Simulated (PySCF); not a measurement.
HfF$_{4}$: geometry relaxation (part 1 of 2)

- system: HfF$_{4}$
- method: PBE0/def2-TZVP, RKS, dispersion D4, core potentials def2-svp (PySCF 2.14.0)

The atoms were displaced at random from an optimised geometry.

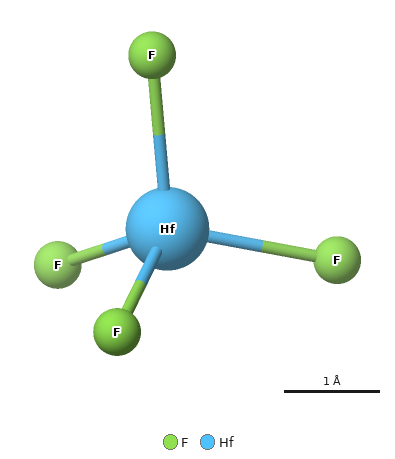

Figure 1. The input geometry (ball-and-stick view, seen at a tilt). Sticks mark near contacts. Bond lengths as drawn: F–Hf 1.83 to 1.96 Å.

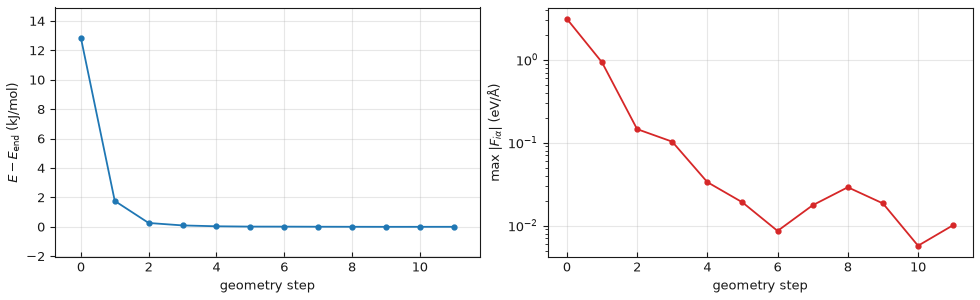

Figure 2. Progress of the relaxation, step by step (steps are counted from 0).

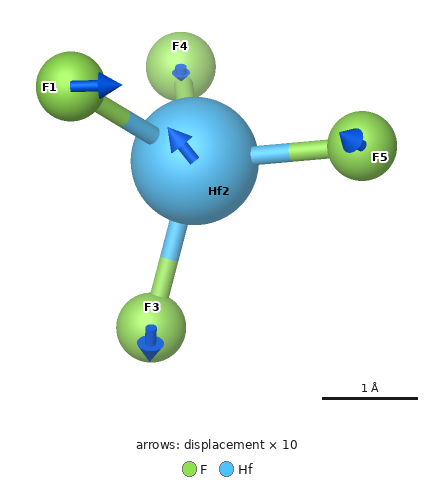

Figure 3. The starting structure with the displacements as blue arrows, magnified 10 times (ball-and-stick view, seen at a tilt). The two geometries are laid on each other by the best rigid fit. The energy falls by 12.9 kJ/mol in 11 geometry steps. Largest force component: 3.1 eV/Å at the start, 0.01 eV/Å at the end. F1 moves most after the best rigid fit: 0.055 Å. By element the largest moves are F 0.055 Å, Hf 0.046 Å. Among the contacts that change: Hf2–F3 1.830 → 1.897 Å, F1–Hf2 1.961 → 1.897 Å, Hf2–F4 1.915 → 1.896 Å, Hf2–F5 1.886 → 1.897 Å. Among the angles that change: F1–Hf2–F4 106.2° → 109.3°. (Atoms are counted from 1 in the order of the input.)

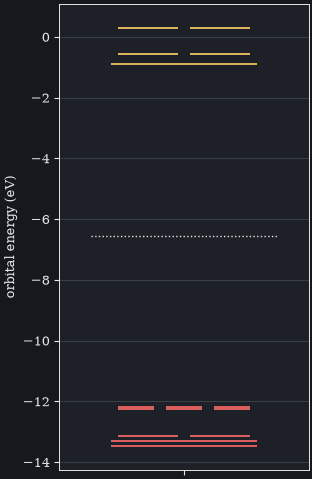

Figure 4. Orbital energies near the frontier; the dotted line parts filled from empty levels, and levels within 0.02 eV of each other stand side by side. Highest filled −12.18 eV, lowest empty −0.90 eV, 11.28 eV apart.

The input and output of the run follow.

Input file (run.py):
```python
from pyscf import gto, dft
from pyscf.geomopt.geometric_solver import kernel as optimise

mol = gto.M(
    atom='geometry.xyz',
    ecp={'Hf': 'def2-svp'},
    max_memory=1860,
    basis='def2-tzvp',
    verbose=3,
    spin=0,
)

mf = dft.RKS(mol, xc='pbe0')
mf = mf.density_fit(auxbasis='def2-universal-jkfit')
mf.grids.level = 4
mf.conv_tol = 1e-09
mf.max_cycle = 100
mf.disp = 'd4'
converged, mol_eq = optimise(mf, maxsteps=100)
print('converged:', converged)
print(mol_eq.tostring())

mf.reset(mol_eq)
mol = mol_eq
mf.kernel()
e_final = mf.e_tot
print('E = %.10f Eh' % e_final)
```

File geometry.xyz:
```
5

F     -0.926864    -0.169691     1.687661
Hf     0.035987     0.003703    -0.012138
F      1.582429    -0.965571     0.125557
F     -1.117432    -0.724100    -1.355855
F      0.396172     1.807470    -0.427871
```

Launch command:
```bash
OMP_NUM_THREADS=1 python run.py
```

What the program printed:
```
#|     Arguments passed to driver run_optimizer():      |#
customengine              <pyscf.geomopt.geometric_solver.PySCFEngine object>
maxiter                   100
----------------------------------------------------------
Custom engine selected.
Bonds will be generated from interatomic distances less than 1.20 times sum of covalent radii
15 internal coordinates being used (instead of 15 Cartesians)
Internal coordinate system (atoms numbered from 1):
Distance 1-2
Distance 2-3
Distance 2-4
Distance 2-5
Angle 1-2-3
Angle 1-2-4
Angle 1-2-5
Angle 3-2-4
Angle 3-2-5
Angle 4-2-5
Translation-X 1-5
Translation-Y 1-5
Translation-Z 1-5
Rotation-A 1-5
Rotation-B 1-5
Rotation-C 1-5
<class 'geometric.internal.Distance'> : 4
<class 'geometric.internal.Angle'> : 6
<class 'geometric.internal.TranslationX'> : 1
<class 'geometric.internal.TranslationY'> : 1
<class 'geometric.internal.TranslationZ'> : 1
<class 'geometric.internal.RotationA'> : 1
<class 'geometric.internal.RotationB'> : 1
<class 'geometric.internal.RotationC'> : 1
> ===== Optimization Info: ====
> Job type: Energy minimization
> Maximum number of optimization cycles: 100
> Initial / maximum trust radius (Angstrom): 0.100 / 0.300
> Convergence Criteria:
> Will converge when all 5 criteria are reached:
>  |Delta-E| < 1.00e-06
>  RMS-Grad  < 3.00e-04
>  Max-Grad  < 4.50e-04
>  RMS-Disp  < 1.20e-03
>  Max-Disp  < 1.80e-03
> === End Optimization Info ===

Geometry optimization cycle 1
Cartesian coordinates (Angstrom)
 Atom        New coordinates             dX        dY        dZ
   F  -0.926864  -0.169691   1.687661    0.000000  0.000000  0.000000
  Hf   0.035987   0.003703  -0.012138    0.000000  0.000000  0.000000
   F   1.582429  -0.965571   0.125557    0.000000  0.000000  0.000000
   F  -1.117432  -0.724100  -1.355855    0.000000  0.000000  0.000000
   F   0.396172   1.807470  -0.427871    0.000000  0.000000  0.000000

WARN: Mole.unit (angstrom) is changed to Bohr

converged SCF energy = -447.527115142083
--------------- DFRKS_Scanner gradients ---------------
         x                y                z
0 F    -0.0149614287    -0.0042531265     0.0234997924
1 Hf     0.0605378283    -0.0068608244    -0.0188858028
2 F    -0.0347073277     0.0202024777    -0.0010211903
3 F    -0.0077942266    -0.0027283237    -0.0044303778
4 F    -0.0031584213    -0.0064773503     0.0009899427
----------------------------------------------
cycle 1: E = -447.527115142  dE = -447.527  norm(grad) = 0.0813466
Step    0 : Gradient = 3.638e-02/6.379e-02 (rms/max) Energy = -447.5271151421
Hessian Eigenvalues: 5.00000e-02 5.00000e-02 5.00000e-02 ... 2.50000e-01 2.50000e-01 2.50000e-01

Geometry optimization cycle 2
Cartesian coordinates (Angstrom)
 Atom        New coordinates             dX        dY        dZ
   F  -0.910441  -0.144997   1.637370    0.016423  0.024694 -0.050291
  Hf  -0.007786   0.002417   0.003973   -0.043773 -0.001286  0.016111
   F   1.625635  -0.997575   0.127367    0.043206 -0.032004  0.001810
   F  -1.113759  -0.720892  -1.346860    0.003673  0.003208  0.008995
   F   0.381066   1.819057  -0.412557   -0.015106  0.011587  0.015314
converged SCF energy = -447.531342420564
--------------- DFRKS_Scanner gradients ---------------
         x                y                z
0 F     0.0064899303    -0.0004256882    -0.0114573003
1 Hf    -0.0181257397     0.0022570646     0.0092234352
2 F     0.0088890119    -0.0055071341     0.0011180905
3 F     0.0017054871     0.0013541763     0.0027741402
4 F     0.0009992560     0.0022468649    -0.0015291525
----------------------------------------------
cycle 2: E = -447.531342421  dE = -0.00422728  norm(grad) = 0.0269016
Step    1 : Displace = 4.277e-02/5.594e-02 (rms/max) Trust = 1.000e-01 (=) Grad = 1.203e-02/2.046e-02 (rms/max) E (change) = -447.5313424206 (-4.227e-03) Quality = 0.666
Hessian Eigenvalues: 4.99869e-02 5.00000e-02 5.00000e-02 ... 2.50000e-01 2.50000e-01 2.90052e-01

Geometry optimization cycle 3
Cartesian coordinates (Angstrom)
 Atom        New coordinates             dX        dY        dZ
   F  -0.920261  -0.138221   1.657388   -0.009820  0.006776  0.020018
  Hf  -0.000439  -0.000247  -0.001934    0.007347 -0.002664 -0.005907
   F   1.620197  -0.990123   0.118987   -0.005438  0.007452 -0.008380
   F  -1.107423  -0.724434  -1.361319    0.006336 -0.003543 -0.014459
   F   0.384379   1.814101  -0.409093    0.003313 -0.004956  0.003464
converged SCF energy = -447.531913967325
--------------- DFRKS_Scanner gradients ---------------
         x                y                z
0 F    -0.0016045937    -0.0012015625     0.0027646476
1 Hf    -0.0004579474     0.0024228073    -0.0028320519
2 F     0.0027145103    -0.0018868644     0.0007612227
3 F    -0.0008924042    -0.0001703274     0.0000852057
4 F     0.0001924497     0.0007705697    -0.0006695565
----------------------------------------------
cycle 3: E = -447.531913967  dE = -0.000571547  norm(grad) = 0.00625956
Step    2 : Displace = 1.469e-02/2.463e-02 (rms/max) Trust = 1.000e-01 (=) Grad = 2.799e-03/3.755e-03 (rms/max) E (change) = -447.5319139673 (-5.715e-04) Quality = 0.951
Hessian Eigenvalues: 4.98445e-02 4.99997e-02 5.00000e-02 ... 2.50000e-01 2.50000e-01 3.04301e-01

Geometry optimization cycle 4
Cartesian coordinates (Angstrom)
 Atom        New coordinates             dX        dY        dZ
   F  -0.919085  -0.129937   1.652900    0.001176  0.008284 -0.004488
  Hf  -0.000632  -0.003471  -0.001279   -0.000193 -0.003224  0.000656
   F   1.614206  -0.985313   0.115202   -0.005990  0.004811 -0.003785
   F  -1.099610  -0.725701  -1.367498    0.007813 -0.001267 -0.006179
   F   0.384244   1.809225  -0.401559   -0.000136 -0.004876  0.007533
converged SCF energy = -447.531977276177
--------------- DFRKS_Scanner gradients ---------------
         x                y                z
0 F     0.0001145144    -0.0004959252    -0.0003736711
1 Hf     0.0019978617     0.0002950769    -0.0001421837
2 F    -0.0017014754     0.0009222532     0.0001546032
3 F    -0.0001999043     0.0002180115     0.0005700515
4 F    -0.0002625122    -0.0009974687    -0.0001295477
----------------------------------------------
cycle 4: E = -447.531977276  dE = -6.33089e-05  norm(grad) = 0.0031241
Step    3 : Displace = 7.892e-03/9.401e-03 (rms/max) Trust = 1.414e-01 (+) Grad = 1.397e-03/2.025e-03 (rms/max) E (change) = -447.5319772762 (-6.331e-05) Quality = 0.858
Hessian Eigenvalues: 4.81822e-02 4.99998e-02 5.00000e-02 ... 2.50000e-01 2.77236e-01 3.57087e-01

Geometry optimization cycle 5
Cartesian coordinates (Angstrom)
 Atom        New coordinates             dX        dY        dZ
   F  -0.921672  -0.124675   1.652444   -0.002587  0.005261 -0.000455
  Hf  -0.002207  -0.004844  -0.001619   -0.001575 -0.001373 -0.000341
   F   1.615948  -0.985693   0.113306    0.001741 -0.000380 -0.001896
   F  -1.094697  -0.726708  -1.374395    0.004913 -0.001006 -0.006896
   F   0.384740   1.810246  -0.397013    0.000497  0.001021  0.004546
converged SCF energy = -447.53199986311
--------------- DFRKS_Scanner gradients ---------------
         x                y                z
0 F     0.0001555814    -0.0002245020    -0.0002730553
1 Hf     0.0006495125    -0.0002324952     0.0004230495
2 F    -0.0005477571     0.0003137622     0.0000688271
3 F    -0.0003159521    -0.0000100309     0.0000740844
4 F     0.0000107442     0.0000940377    -0.0002344486
----------------------------------------------
cycle 5: E = -447.531999863  dE = -2.25869e-05  norm(grad) = 0.00117329
Step    4 : Displace = 4.371e-03/5.984e-03 (rms/max) Trust = 2.000e-01 (+) Grad = 5.247e-04/8.093e-04 (rms/max) E (change) = -447.5319998631 (-2.259e-05) Quality = 1.428
Hessian Eigenvalues: 3.81774e-02 4.99991e-02 5.00000e-02 ... 2.49997e-01 2.84768e-01 3.37584e-01

Geometry optimization cycle 6
Cartesian coordinates (Angstrom)
 Atom        New coordinates             dX        dY        dZ
   F  -0.926360  -0.118877   1.650340   -0.004688  0.005799 -0.002105
  Hf  -0.003215  -0.005331  -0.002927   -0.001008 -0.000487 -0.001308
   F   1.617369  -0.985231   0.111943    0.001422  0.000462 -0.001363
   F  -1.085903  -0.725939  -1.383423    0.008794  0.000768 -0.009029
   F   0.385542   1.810323  -0.390544    0.000802  0.000077  0.006469
converged SCF energy = -447.532007950676
--------------- DFRKS_Scanner gradients ---------------
         x                y                z
0 F     0.0000793708     0.0000448281     0.0000565288
1 Hf    -0.0003702618     0.0000095447    -0.0001256670
2 F     0.0002121802    -0.0000935133    -0.0000333689
3 F     0.0000327654     0.0000251330     0.0001563763
4 F     0.0000056243    -0.0000543239    -0.0000190167
----------------------------------------------
cycle 6: E = -447.532007951  dE = -8.08757e-06  norm(grad) = 0.000498862
Step    5 : Displace = 4.970e-03/6.954e-03 (rms/max) Trust = 2.828e-01 (+) Grad = 2.231e-04/3.911e-04 (rms/max) E (change) = -447.5320079507 (-8.088e-06) Quality = 1.040
Hessian Eigenvalues: 2.61138e-02 4.99949e-02 4.99999e-02 ... 2.51848e-01 2.85681e-01 3.48883e-01

Geometry optimization cycle 7
Cartesian coordinates (Angstrom)
 Atom        New coordinates             dX        dY        dZ
   F  -0.929153  -0.118314   1.647974   -0.002793  0.000563 -0.002366
  Hf  -0.002598  -0.004566  -0.003423    0.000617  0.000765 -0.000497
   F   1.617587  -0.984493   0.113193    0.000218  0.000738  0.001249
   F  -1.081781  -0.724363  -1.387669    0.004122  0.001576 -0.004246
   F   0.386613   1.811730  -0.388030    0.001071  0.001407  0.002515
converged SCF energy = -447.532008957398
```

Run time: the PySCF run behind this (5 atoms in its input) needed 7.9 min of wall time on one thread of Intel Xeon at 2.7 GHz. The host was shared with other jobs, which can slow a run.
